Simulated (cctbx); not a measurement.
# Bonding in the diffraction of TaSe₂

TaSe₂ in the trigonal space group P3̄m1, with a = 3.465 Å and c = 7.192 Å. Static structure factors of the conventional cell, from a density by PBE in GPAW (a 450 eV cutoff and 6 × 6 × 3 k-points), are set against those of free spherical atoms at the same places. The geometry is the one relaxed with PBE. The right panel gives the relative changes of the structure factors for X-rays and for electrons, without the weakest reflections.

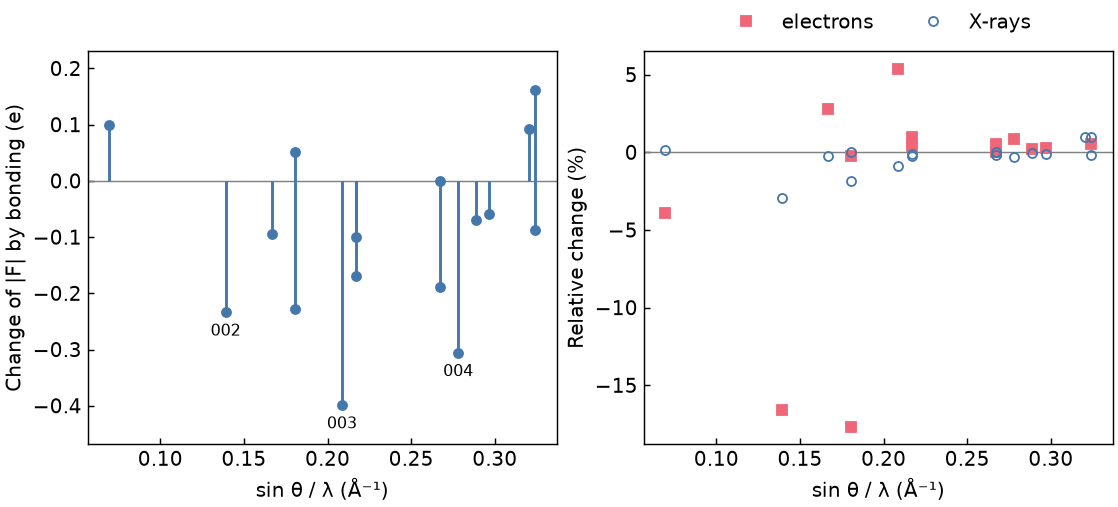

Among the reflections shown the largest change is on 003: |F| goes from 44.37 to 43.97 e, a change of −0.9 %. Electrons feel the nuclei and the electrons together, and at low angles the two nearly cancel, so the same change of density weighs more: for electrons the structure factor of 101 changes by −17.7 %, for X-rays by −1.9 %.

| reflection | d (Å) | free atoms (e) | crystal (e) | change (e) |
| --- | --- | --- | --- | --- |
| 001 | 7.192 | 77.63 | 77.73 | 0.100 |
| 002 | 3.596 | 7.92 | 7.69 | −0.234 |
| 100 | 3.001 | 35.55 | 35.45 | −0.095 |
| 101 | 2.770 | 12.14 | 11.91 | −0.228 |
| 1 0 −1 | 2.770 | 107.94 | 107.99 | 0.052 |
| 003 | 2.397 | 44.37 | 43.97 | −0.399 |
| 102 | 2.304 | 76.52 | 76.34 | −0.170 |
| 1 0 −2 | 2.304 | 95.63 | 95.53 | −0.099 |

Values given without a source come from calculations.

Wall times in the study that this comes from, which may hold more runs than are used here (TaSe2), on shared hosts:

| program | run | level | atoms | k-mesh | cutoff | hardware | wall time |
| --- | --- | --- | --- | --- | --- | --- | --- |
| GPAW | SCF and density | PBE | 3 | 6×6×3 | 450 eV | 4 MPI ranks of Intel Xeon Platinum 8559C (Emerald Rapids) | 6.5 s |
| cctbx | structure factors | – | – | – | – | 1 thread of Intel Xeon Platinum 8559C (Emerald Rapids) | 0.21 s |

Each time is that of one step. Some steps read the files of earlier runs, which need not all be listed here.
